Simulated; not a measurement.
# ClH3OSi: the cost of one run

Program: an electronic-structure code, Gaussian basis. Level of theory: PBE0-D4/def2-TZVP structures, single points in def2-TZVPP, no counterpoise correction. These are calculated values, not measurements.

Levels: SPW92, PBE-D4, BLYP-D4, r2SCAN-D4, B97M-V, PBE0-D4, B3LYP-D4, r2SCAN0-D4, BHLYP-D4, CAM-B3LYP-D4, wB97X-V, wB97M-V, B2PLYP, PBE-QIDH, RPA on PBE, Hartree-Fock, MP2, CCSD, CCSD(T).

Cores are frozen in the correlated methods. B3LYP uses VWN-RPA correlation. B2PLYP carries no dispersion term here.

94 further runs of the same task are left out: 94 set aside as unsound or not needed. Runs told in other sessions of the task aren't counted.

### 1 The system as given

The complex: 11 atoms, charge 0, spin multiplicity 1.

Atoms are counted from 1 here; the program's logs count them from 0.

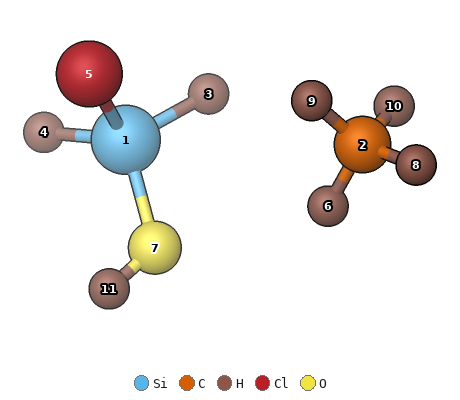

Start geometry, drawn with silicon blue, carbon orange, hydrogen brown, chlorine red, oxygen yellow; atoms are numbered from 1 in the order of the file.

As a file:

```xyz
11
charge 0, multiplicity 1
Si   -0.57297    1.13019   -1.29590
C     0.27840   -1.53657    1.41173
H    -1.63155    0.35837   -0.62138
H    -1.11062    2.12050   -2.25714
Cl    0.57993   -0.16015   -2.40547
H     0.48152   -0.47172    1.52258
O     0.30078    1.84220   -0.11356
H     0.84604   -2.09661    2.15465
H     0.57134   -1.85889    0.41259
H    -0.78618   -1.72156    1.55545
H     1.04331    2.39444   -0.36355
```

Its parts: ClH3OSi holds atoms 1, 3, 4, 5, 7, 11; CH4 holds atoms 2, 6, 8, 9, 10. Each part counts its atoms afresh in its own runs.

### 2 Relaxing ClH3OSi alone

The input, relax-a/in.yaml:

```yaml
crystal:
  periodic: [false, false, false]
  atoms:
    - {symbol: Si, position_ang: [-0.572970, 1.130192, -1.295902]}
    - {symbol: H, position_ang: [-1.631545, 0.358371, -0.621377]}
    - {symbol: H, position_ang: [-1.110624, 2.120502, -2.257137]}
    - {symbol: Cl, position_ang: [0.579928, -0.160154, -2.405469]}
    - {symbol: O, position_ang: [0.300779, 1.842199, -0.113557]}
    - {symbol: H, position_ang: [1.043306, 2.394438, -0.363545]}
basis:
  gaussian: {orbitals: def2-TZVP}
hamiltonian: {xc: pbe0, dispersion: d4}
relax: {f_tol: 0.005, max_steps: 200}
```

Started as:

```console
$ dft run in.yaml --threads 4 --pin off --events-out ev --progress --plain --max-ram 9574MiB
```

What time and memory should one allow on 4 threads of Intel Xeon at 2.50GHz, shared host?

About 9.5 s, with a peak of 0.52 GiB.
